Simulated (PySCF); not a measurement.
Run report: C$_{3}$H$_{11}$ClP$_{2}$Si, NMR shielding calculation

- system: C$_{3}$H$_{11}$ClP$_{2}$Si, SMILES CCC[Si](P)(P)Cl
- method: GIAO PBE0/pcSseg-1 NMR shielding, non-relativistic, gas phase (PySCF 2.14.0)

The geometry comes from this level: GFN2-xTB. Figures and captions count atoms from 1; the log counts them from 0 in places.

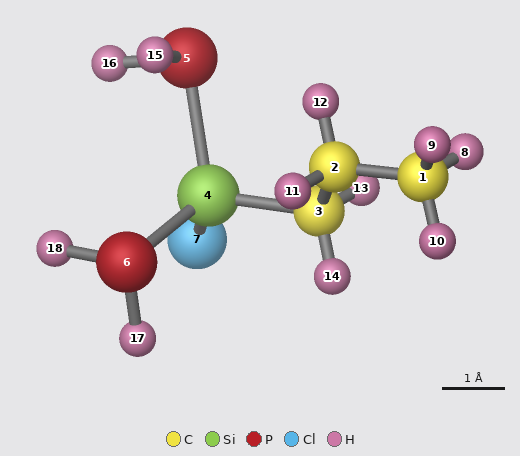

Figure 1. The input geometry (ball-and-stick view, seen at a tilt; atoms are numbered from 1 in the order of the input).

**The input**
```
{"job": {"kind": "nmr", "xc": "PBE0", "basis": "pcSseg-1", "pop": false}, "charge": 0, "multiplicity": 1}
C     -2.716143     0.164947    -0.501135
C     -1.197801     0.271831    -0.446336
C     -0.626865    -0.355419     0.820875
Si     1.274353    -0.168127     0.871963
P      1.713485     2.043354     0.630823
P      2.108949    -1.451035    -0.813605
Cl     1.940045    -0.741183     2.724849
H     -3.163565     0.671529     0.351348
H     -3.099229     0.619902    -1.411421
H     -3.025619    -0.877925    -0.481298
H     -0.764571    -0.222891    -1.320175
H     -0.906582     1.326574    -0.483882
H     -1.069479     0.127408     1.693447
H     -0.906863    -1.409250     0.863175
H      1.872074     1.958636    -0.742613
H      3.075044     1.922463     0.854629
H      2.048444    -2.630124    -0.087727
H      3.435561    -1.244372    -0.467364
```

The first line tells a small driver script what to run in PySCF; the rest is the geometry in Å.

Run on 1 CPU thread, shared host.

Command:
```bash
OMP_NUM_THREADS=1 python <driver script> task.json out
```

**Log**
```
coarse grid: 16576 points
cycle   1  E = -1552.5623313112  dE =  4.126e-01  |g| = 4.349e-01  |ddm| = 3.747e+00
cycle   2  E = -1552.5458622008  dE =  1.647e-02  |g| = 5.113e-01  |ddm| = 9.804e-01
cycle   3  E = -1552.6141665241  dE = -6.830e-02  |g| = 4.143e-02  |ddm| = 5.653e-01
cycle   4  E = -1552.6145809093  dE = -4.144e-04  |g| = 1.740e-02  |ddm| = 7.616e-02
cycle   5  E = -1552.6146585527  dE = -7.764e-05  |g| = 3.181e-03  |ddm| = 2.622e-02
cycle   6  E = -1552.6146607730  dE = -2.220e-06  |g| = 1.459e-03  |ddm| = 5.557e-03
final grid: 140240 points
cycle   7  E = -1552.6555700676  dE = -3.491e-05  |g| = 8.745e-03  |ddm| = 3.181e-02
cycle   8  E = -1552.6555608636  dE =  9.204e-06  |g| = 1.032e-02  |ddm| = 2.000e-02
cycle   9  E = -1552.6555892556  dE = -2.839e-05  |g| = 7.687e-04  |ddm| = 1.143e-02
cycle  10  E = -1552.6555893822  dE = -1.265e-07  |g| = 2.422e-04  |ddm| = 1.191e-03
cycle  11  E = -1552.6555893976  dE = -1.544e-08  |g| = 3.959e-05  |ddm| = 2.983e-04
cycle  12  E = -1552.6555893979  dE = -3.301e-10  |g| = 1.341e-05  |ddm| = 6.008e-05
```

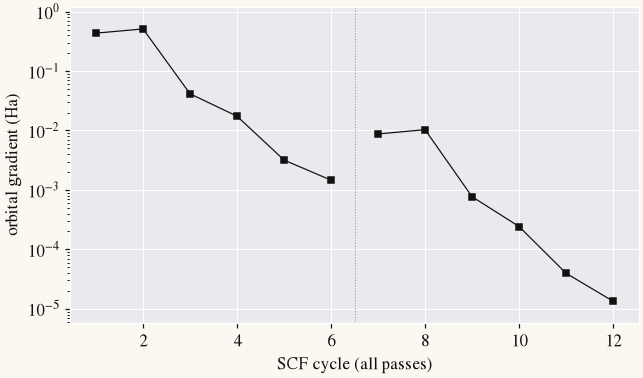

Figure 2. Convergence of the self-consistent field: orbital gradient against the SCF cycle. The dotted line marks the change from a coarse to the final integration grid. The first 6 cycles use a coarse grid, the final grid takes over at cycle 7, and the field converges after 12 cycles in all.

```
converged SCF energy = -1552.6555893979

GIAO shielding tensors (ppm)
atom      isotropic    diamagn.    paramagn.     s11        s22        s33       span
  0 C      166.985     244.727     -77.742    153.483    158.942    188.530     35.047
  1 C      165.720     250.821     -85.101    159.459    165.267    172.432     12.972
  2 C      156.555     255.032     -98.477    136.520    156.375    176.770     40.250
  3 Si     302.267     878.892    -576.626    271.199    298.897    336.704     65.506
  4 P      586.758     967.630    -380.872    519.031    611.632    629.609    110.578
  5 P      562.625     967.680    -405.055    508.751    560.210    618.914    110.163
  6 Cl     891.413    1148.829    -257.416    849.168    867.958    957.112    107.944
  7 H       30.725      28.882       1.843     26.327     28.975     36.874     10.547
  8 H       30.349      27.971       2.378     25.335     27.426     38.286     12.951
  9 H       30.751      29.068       1.683     26.326     28.993     36.935     10.609
 10 H       30.437      33.270      -2.833     24.044     32.292     34.976     10.932
 11 H       30.708      33.480      -2.771     23.951     32.705     35.469     11.518
 12 H       30.694      32.959      -2.266     26.281     30.749     35.051      8.770
 13 H       30.691      33.523      -2.832     26.748     30.598     34.727      7.979
 14 H       30.347      30.947      -0.600     25.213     28.517     37.310     12.097
 15 H       30.339      29.933       0.407     25.322     27.651     38.045     12.722
 16 H       29.975      29.976      -0.001     24.991     27.340     37.594     12.604
 17 H       30.080      29.697       0.383     25.413     27.721     37.107     11.693
```

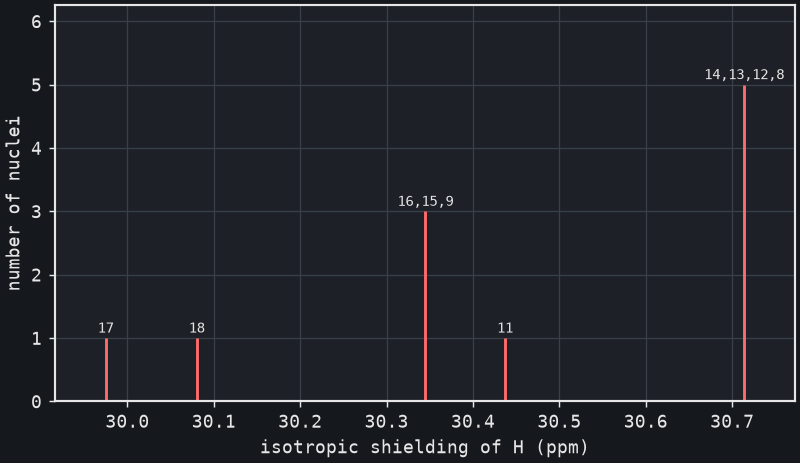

Figure 3. Isotropic shieldings of the hydrogen nuclei in this fixed geometry, labelled by atom number; shielding grows to the right, so chemical shift grows to the left. The least shielded is H17 (30.0 ppm), the most shielded H10 (30.8 ppm).

**Results in brief**

| quantity | value |
| --- | --- |
| outcome | converged |
| total energy | −1552.655589 hartree |
| HOMO | −7.39 eV |
| LUMO | −0.25 eV |
| dipole moment | 1.17 D |
| isotropic shielding, C | 156.6 to 167.0 ppm |
| isotropic shielding, Si | 302.3 ppm |
| isotropic shielding, P | 562.6 to 586.8 ppm |
| isotropic shielding, Cl | 891.4 ppm |
| isotropic shielding, H | 30.0 to 30.8 ppm |
| wall time | 38 s |
| peak memory | 0.93 GiB |

Hardware: one thread of AMD EPYC 7R43. The machine was shared with other jobs.
